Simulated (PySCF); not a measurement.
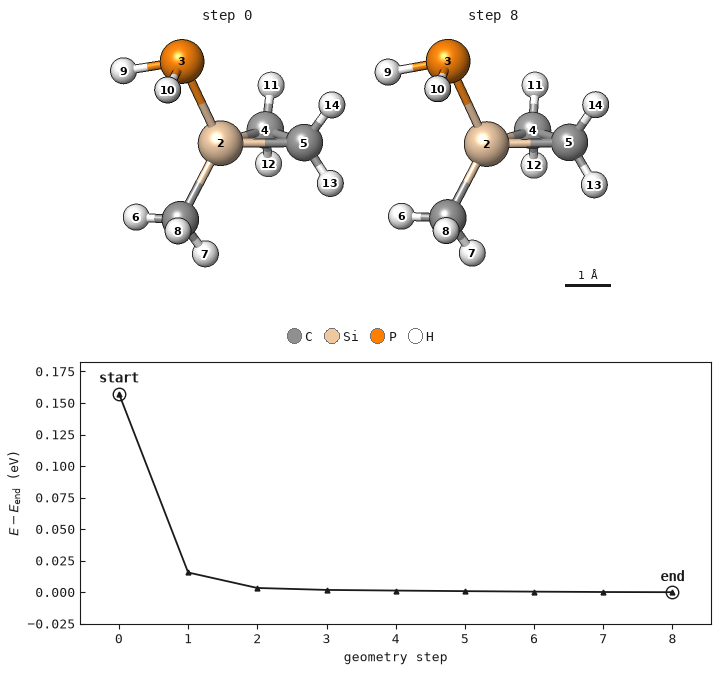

First and last geometry of a relaxation of C₃H₉PSi, with the history of the run. Style: ball-and-stick. Shown at a tilt.

The start comes from GFN2-xTB. Its atoms were then displaced at random by about 0.01 Å.

Level of theory: PBE0-D3(BJ)/def2-SVP geometry optimisation, gas phase (PySCF). 

Read the history and describe the run.

Answer. It converged. After 8 geometry steps the energy has fallen by 0.158 eV. The atom that moves furthest after the best rigid fit is an H atom (0.10 Å). Largest moves by element: H 0.10 Å, C 0.05 Å, P 0.05 Å, Si 0.03 Å. Some distances before and after: C–Si 1.936 → 1.872 Å, H–P 1.382 → 1.430 Å, C–H 1.058 → 1.101 Å, C–Si 1.889 → 1.862 Å. Among the angles between lasting bonds that change: Si–C–H 123.0° → 119.6°, H–C–H 108.9° → 112.2°, Si–C–H 121.7° → 118.7°.

The PBE0-D3(BJ)/def2-SVP geometry optimisation behind this (14 atoms in its input) took 86 s of wall time on one thread of Arm Neoverse N1, with a peak memory of 0.49 GiB. The host was shared with other jobs, which can slow a run.
